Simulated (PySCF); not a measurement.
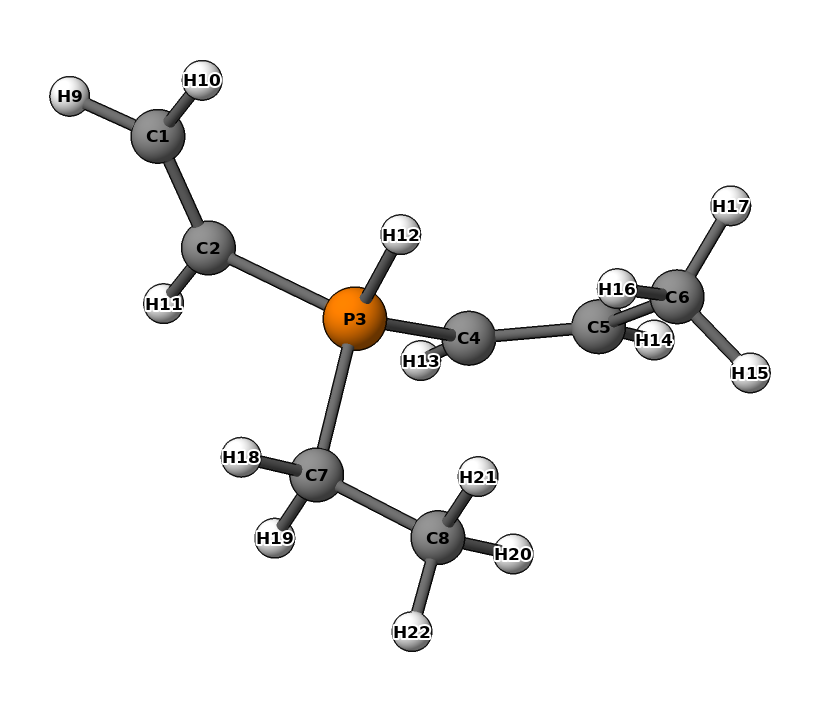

The questions are on isotropic NMR shieldings of the C atoms. The species has charge +1 and is a spin singlet. The computed structure is the end point of a GFN2-xTB optimisation. No frequency run is at hand to confirm it as a minimum. Method: GIAO PBE0/pcSseg-1 NMR shielding, non-relativistic, gas phase (PySCF 2.14.0).

Which C atom is the most shielded (lowest chemical shift)?

C8 (177.9 ppm).

Which C atom is the least shielded (highest chemical shift)?

C5 (12.9 ppm).

How wide is the range of C shifts?

165.0 ppm.

Give the isotropic NMR shieldings of the C atoms atom by atom.

```csv
atom,σ (ppm)
C1,31.0
C2,65.5
C4,80.3
C5,12.9
C6,162.5
C7,161.1
C8,177.9
```

The geometry is semi-empirical. Around P such bond lengths and angles can be off by a tenth of an ångström or more and by several degrees, and values that hang on the shape move with them.

Timing: the PBE0/pcSseg-1 NMR shielding run behind this (22 atoms in its input) took 2.1 min of wall time on one thread (processor not recorded).
